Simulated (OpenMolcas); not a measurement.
Excited-state calculation, with input and output: C2H5Al (part 1 of 4)

The run: excited-state calculation of C2H5Al, SMILES C=[CH][AlH2]. Method and program: CASPT2/ANO-XS-VDZ, DKH2 (OpenMolcas 26.06).

The geometry comes from this level: PBE0-D4/def2-TZVP.

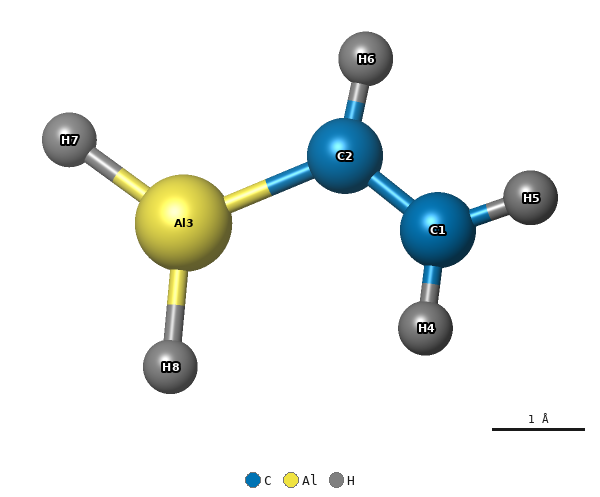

**Figure 1.** The structure (ball-and-stick view, seen at an oblique angle; atoms are numbered from 1 in the order of the input). Sticks mark near contacts.

**Input**
```
>>> EXPORT MOLCAS_PRINT=2
&GATEWAY
COORD
8
angstrom
C       -1.029900       0.829200      -0.357000
C        0.199000       0.651000       0.138100
Al       0.930800      -1.139300       0.262000
H       -1.636900      -0.008600      -0.695500
H       -1.495000       1.809300      -0.451900
H        0.735600       1.546100       0.452700
H        2.384000      -1.417900       0.837700
H        0.004400      -2.327000      -0.241900
BASIS=ANO-XS-VDZ
GROUP=NoSym
RICD
&SEWARD
RELATIVISTIC=R02E00
&RASSCF
FILEORB=$CurrDir/step2.RasOrb
SPIN=1
NACTEL=2 0 0
INACTIVE=14
RAS2=3
CIROOT=3 3 1
ORBLISTING=Few
ORBAPPEAR=Compact
&CASPT2
XMULTISTATE=all
DWMS=100
DWTYPE=3
SIG2=0.3
FROZEN=0
```

Launched with:
```bash
export MOLCAS_MEM=1860
pymolcas step12.inp > step12.log
```

**What the program printed**
```
--- Start Module: gateway ---

                                              &GATEWAY

                       available to each process: 1.9 GB of memory, 1 thread

++    Symmetry information:
      ---------------------

                    Character Table for C1

                             E
                    a        1  x, y, xy, Rz, z, xz, Ry, yz, Rx, I
--

++    Basis set information:
      ----------------------

      Basis set label: C.ANO-XS...3S2P.

      Electronic valence basis set:
      ------------------
      Associated Effective Charge   6.000000 au
      Associated Actual Charge      6.000000 au
      Nuclear Model: Finite nucleus - Gaussian distribution
        Gaussian exponent, Xi/bohr**(-2):  6.80775E+08

      Shell  nPrim  nBasis  Cartesian Spherical Contaminant
         s       8       3        X
         p       4       2        X

      Basis set label: AL.ANO-XS...4S3P.

      Electronic valence basis set:
      ------------------
      Associated Effective Charge  13.000000 au
      Associated Actual Charge     13.000000 au
      Nuclear Model: Finite nucleus - Gaussian distribution
        Gaussian exponent, Xi/bohr**(-2):  4.43360E+08

      Shell  nPrim  nBasis  Cartesian Spherical Contaminant
         s      11       4        X
         p       7       3        X

      Basis set label: H.ANO-XS...2S.

      Electronic valence basis set:
      ------------------
      Associated Effective Charge   1.000000 au
      Associated Actual Charge      1.000000 au
      Nuclear Model: Finite nucleus - Gaussian distribution
        Gaussian exponent, Xi/bohr**(-2):  2.12482E+09

      Shell  nPrim  nBasis  Cartesian Spherical Contaminant
         s       4       2        X
--

++    Molecular structure info:
      -------------------------

                    ************************************************
                    **** Cartesian Coordinates / bohr, angstrom ****
                    ************************************************

     Center  Label                x              y              z                     x              y              z
        1      C1              -1.946229       1.566961      -0.674632             -1.029900       0.829200      -0.357000
        2      C2               0.376055       1.230212       0.260971              0.199000       0.651000       0.138100
        3      AL3              1.758957      -2.152965       0.495108              0.930800      -1.139300       0.262000
        4      H4              -3.093293      -0.016252      -1.314305             -1.636900      -0.008600      -0.695500
        5      H5              -2.825141       3.419081      -0.853967             -1.495000       1.809300      -0.451900
        6      H6               1.390083       2.921706       0.855479              0.735600       1.546100       0.452700
        7      H7               4.505107      -2.679443       1.583024              2.384000      -1.417900       0.837700
        8      H8               0.008315      -4.397393      -0.457125              0.004400      -2.327000      -0.241900

                    ***************************************
                    *    InterNuclear Distances / bohr    *
                    ***************************************

               1 C1            2 C2            3 AL3           4 H4            5 H5            6 H6
    1 C1       0.000000
    2 C2       2.526214        0.000000
    3 AL3      5.379084        3.662393        0.000000
    4 H4       2.057060        4.008933        5.602129        0.000000
    5 H5       2.057911        4.035083        7.340413        3.476396        0.000000
    6 H6       3.912486        2.059816        5.100805        5.782751        4.575773        0.000000
    7 H7       8.046657        5.838004        3.000346        8.557031        9.841923        6.450237
    8 H8       6.280212        5.685141        3.001492        5.435911        8.323654        7.563161

               7 H7            8 H8
    7 H7       0.000000
    8 H8       5.228260        0.000000

                    *******************************************
                    *    InterNuclear Distances / angstrom    *
                    *******************************************

               1 C1            2 C2            3 AL3           4 H4            5 H5            6 H6
    1 C1       0.000000
    2 C2       1.336815        0.000000
    3 AL3      2.846489        1.938055        0.000000
    4 H4       1.088550        2.121436        2.964519        0.000000
    5 H5       1.089000        2.135274        3.884379        1.839630        0.000000
    6 H6       2.070399        1.090008        2.699230        3.060100        2.421395        0.000000
    7 H7       4.258108        3.089339        1.587715        4.528186        5.208121        3.413319
    8 H8       3.323345        3.008447        1.588321        2.876560        4.404688        4.002253

               7 H7            8 H8
    7 H7       0.000000
    8 H8       2.766676        0.000000

                    **************************************
                    *    Valence Bond Angles / degree    *
                    **************************************
                          Atom centers                 Phi
                      2 C2       1 C1       4 H4       121.68
                      2 C2       1 C1       5 H5       123.01
                      4 H4       1 C1       5 H5       115.30
                      1 C1       2 C2       6 H6       116.74

           ***************************************************************
           *              Valence Dihedral Angles / degree               *
           ***************************************************************
                    Atom centers                       Phi1     Phi2     Theta
           4 H4       1 C1       2 C2       6 H6        121.68   116.74   179.98
           5 H5       1 C1       2 C2       6 H6        123.01   116.74    -0.01
--

            Nuclear Potential Energy             84.07971953 au

--- Stop Module: gateway /rc=_RC_ALL_IS_WELL_ ---

--- Start Module: seward ---

                                              &SEWARD

                       available to each process: 1.9 GB of memory, 1 thread

               SEWARD will generate:
                  Multipole Moment integrals up to order  2
                  Kinetic Energy integrals
                  Nuclear Attraction integrals (finite nuclei - Gaussian type)
                  One-Electron Hamiltonian integrals
                  Velocity integrals
                  Relativistic Douglas-Kroll-Hess integrals:
                    - Parametrization         : EXP
                    - DKH order of Hamiltonian: 2
                    - DKH order of Properties : 0
                         - multipole moment operators
                         - electric potential operators
                         - contact operators
                  Orbital angular momentum around (  0.5106  -0.4513   0.1465 )
                  Velocity quadrupole around (  0.5106  -0.4513   0.1465 )
                  RI decomposed two-electron repulsion integrals stored Cholesky style
                   - acCD auxiliary basis
                   - CD Threshold:   1.00E-04

                   Integrals are discarded if absolute value <: 1.00E-14
                   Integral cutoff threshold is set to       <: 1.00E-16

            Nuclear Potential Energy             84.07971953 au

      Basis set specifications :
      Symmetry species         a
      Basis functions           41

--- Stop Module: seward /rc=_RC_ALL_IS_WELL_ ---

--- Start Module: rasscf ---

                                              &RASSCF

                       available to each process: 1.9 GB of memory, 1 thread

      Header of the ONEINT file:
      --------------------------

      OrdInt status: non-squared

      Cartesian coordinates in angstrom:
      -----------------------------------------------------
      No.  Label        X            Y            Z
      -----------------------------------------------------
       1   C1        -1.02990000   0.82920000  -0.35700000
       2   C2         0.19900000   0.65100000   0.13810000
       3   AL3        0.93080000  -1.13930000   0.26200000
       4   H4        -1.63690000  -0.00860000  -0.69550000
       5   H5        -1.49500000   1.80930000  -0.45190000
       6   H6         0.73560000   1.54610000   0.45270000
       7   H7         2.38400000  -1.41790000   0.83770000
       8   H8         0.00440000  -2.32700000  -0.24190000
      -----------------------------------------------------
      Nuclear repulsion energy =   84.07971953

++    Wave function specifications:
      -----------------------------

      Number of closed shell electrons          28
      Number of electrons in active shells       2
      Max number of holes in RAS1 space          0
      Max nr of electrons in RAS3 space          0
      Number of inactive orbitals               14
      Number of active orbitals                  3
      Number of secondary orbitals              24
      Spin quantum number                      0.0
      State symmetry                             1
--

++    Orbital specifications:
      -----------------------

      Symmetry species                           1
                                                 a
      Frozen orbitals                            0
      Inactive orbitals                         14
      Active orbitals                            3
      RAS1 orbitals                              0
      RAS2 orbitals                              3
      RAS3 orbitals                              0
      Secondary orbitals                        24
      Deleted orbitals                           0
      Number of basis functions                 41
--

++    CI expansion specifications:
      ----------------------------

      Number of CSFs                             6
      Number of spin combinations                6
      Number of determinants                     9
      Number of root(s) required                 3
      Root chosen for geometry opt.              3
      CI roots used                              1     2     3
      weights                                0.333 0.333 0.333
      highest root included in the CI            3
      max. size of the explicit Hamiltonian      6
--

++    Optimization specifications:
      ----------------------------

      RASSCF algorithm: LK RI/DF
      Maximum number of macro iterations       200
      Maximum number of SX iterations          100
      Threshold for RASSCF energy            1.000E-08
      Threshold for max MO rotation          1.000E-01
      Threshold for max BLB element          1.000E-04
      Level shift parameter                  5.000E-01
      Make Quasi-Newton update
--

      The MO-coefficients are taken from the file:
      step2.RasOrb
      Title: RASSCF average (pseudo-natural) orbitals

      Total molecular charge    0.00

      ************************************************************************************************************************
      *                                            Wave function control section                                             *
      ************************************************************************************************************************

                                         RASSCF iterations: Energy and convergence statistics
                                         ----------------------------------------------------

          iter iter root      energy       change     param      element    value   shift minimum  type update hh:mm:ss
 Nr of preliminary CI iterations:   1
        1   1    3    0  -320.75504303    0.00E+00  -9.62E-06    8  29 1  4.40E-06   0.29   0.00    SX    NO    0:00:00
        2   1    3    0  -320.75504303   -2.51E-10  -7.90E-06   13  15 1 -2.70E-06   0.29   0.00    SX    NO    0:00:00
        3   1    3    0  -320.75504303   -9.95E-11  -6.46E-06   13  15 1 -2.21E-06   0.29   0.00    SX    NO    0:00:00
        4   1    2    0  -320.75504303   -5.14E-11   5.31E-06   13  15 1 -1.81E-06   0.29   0.00    SX    NO    0:00:00
      Convergence after  4 iterations
        5   1    2    0  -320.75504303   -3.06E-11   5.31E-06   13  15 1 -1.48E-06   0.29   0.00    SX    NO    0:00:00

      ************************************************************************************************************************
                                                      Wave function printout:
                       occupation of active orbitals, and spin coupling of open shells (u,d: Spin up or down)
      ************************************************************************************************************************

      Note: transformation to natural orbitals
      has been made, which may change the order of the CSFs.

      printout of CI-coefficients larger than  0.05 for root  1
      energy=    -320.920345
      conf/sym  111     Coeff  Weight
             1  200   0.99977 0.99954

      printout of CI-coefficients larger than  0.05 for root  2
      energy=    -320.711773
      conf/sym  111     Coeff  Weight
             2  ud0   0.63764 0.40658
             3  u0d  -0.77034 0.59342

      printout of CI-coefficients larger than  0.05 for root  3
      energy=    -320.633011
      conf/sym  111     Coeff  Weight
             2  ud0   0.77034 0.59342
             3  u0d   0.63764 0.40658

      Natural orbitals and occupation numbers for root  1
      sym 1:   1.999086   0.000041   0.000873

      Natural orbitals and occupation numbers for root  2
      sym 1:   1.000113   0.000000   0.999887

      Natural orbitals and occupation numbers for root  3
      sym 1:   1.000006   0.999994   0.000000

      ************************************************************************************************************************
      *                                                    Final results                                                     *
      ************************************************************************************************************************

++    Final optimization conditions:
      ------------------------------

      Average CI energy                            -320.75504303
      RASSCF energy for state  3                   -320.63301055
      Super-CI energy                                -0.00000000
      RASSCF energy change                           -0.00000000
      Max change in MO coefficients              -3.620E-06
      Max non-diagonal density matrix element     5.309E-06
      Maximum BLB matrix element                 -1.480E-06
      (orbital pair  13,  15 in symmetry   1)
      Norm of electronic gradient            5.778E-02
--

      Final state energy(ies):
      ------------------------

::    RASSCF root number  1 Total energy:   -320.92034509
::    RASSCF root number  2 Total energy:   -320.71177344
::    RASSCF root number  3 Total energy:   -320.63301055

++    Molecular orbitals:
      -------------------

      Pseudonatural active orbitals and approximate occupation numbers

      MOLECULAR ORBITALS FOR SYMMETRY SPECIES 1: a
```

Cost: the OpenMolcas run behind this (8 atoms in its input) took 4.5 s of wall time on one thread of Intel Xeon Platinum 8259CL (Skylake/Cascade Lake). The host was shared with other jobs, which can slow a run.
